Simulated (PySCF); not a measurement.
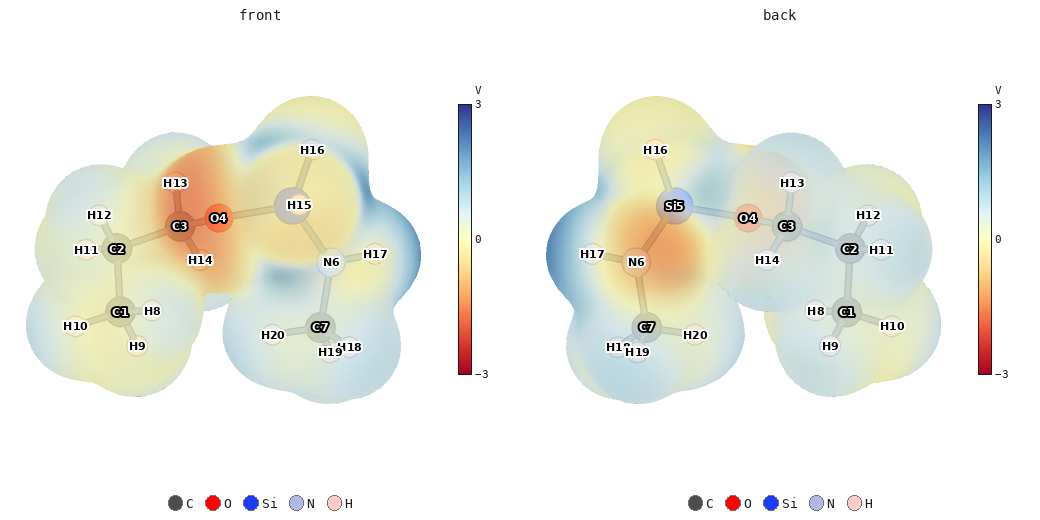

Figure. C₄H₁₃NOSi (SMILES CCCO[SiH2]NC). The molecular electrostatic potential painted on the density surface at 0.004 e/bohr³, seen from the front and from behind; red is negative and blue positive.

Geometry: GFN2-xTB.

Computed with PBE0/pcSseg-1, SCF density, gas phase, non-relativistic (PySCF 2.14.0).

```yaml
atoms:
  - { symbol: C, position_ang: [-1.9826, -0.0863, 1.3250] }
  - { symbol: C, position_ang: [-2.2755, -0.4672, -0.1210] }
  - { symbol: C, position_ang: [-0.9946, -0.5936, -0.9423] }
  - { symbol: O, position_ang: [-0.3625, 0.6520, -1.0318] }
  - { symbol: Si, position_ang: [1.1172, 1.0118, -1.5772] }
  - { symbol: N, position_ang: [2.3100, 0.0728, -0.7582] }
  - { symbol: C, position_ang: [2.3773, -0.0544, 0.6807] }
  - { symbol: H, position_ang: [-1.4410, 0.8557, 1.3551] }
  - { symbol: H, position_ang: [-1.3768, -0.8516, 1.8066] }
  - { symbol: H, position_ang: [-2.9079, 0.0257, 1.8854] }
  - { symbol: H, position_ang: [-2.8088, -1.4193, -0.1587] }
  - { symbol: H, position_ang: [-2.9036, 0.2984, -0.5794] }
  - { symbol: H, position_ang: [-1.2319, -0.9500, -1.9530] }
  - { symbol: H, position_ang: [-0.3202, -1.3232, -0.4783] }
  - { symbol: H, position_ang: [1.0638, 2.4467, -1.3101] }
  - { symbol: H, position_ang: [1.3452, 0.6549, -2.9788] }
  - { symbol: H, position_ang: [3.2281, 0.0195, -1.1728] }
  - { symbol: H, position_ang: [2.9752, 0.7373, 1.1467] }
  - { symbol: H, position_ang: [2.8137, -1.0193, 0.9533] }
  - { symbol: H, position_ang: [1.3699, 0.0009, 1.0866] }
```

Q: Describe the electrostatic potential map.

A: The most negative region (about −1.6 V, or −37 kcal/mol for a unit charge) lies over O4, the most positive (about +2.0 V, or +46 kcal/mol for a unit charge) over H17. O4 is a likely acceptor of a hydrogen bond.

The PBE0/pcSseg-1 NMR shielding run behind this (20 atoms in its input) needed 71 s on one thread of Arm Neoverse N1, with a peak memory of 0.85 GiB. The host was shared, so the time is rough.
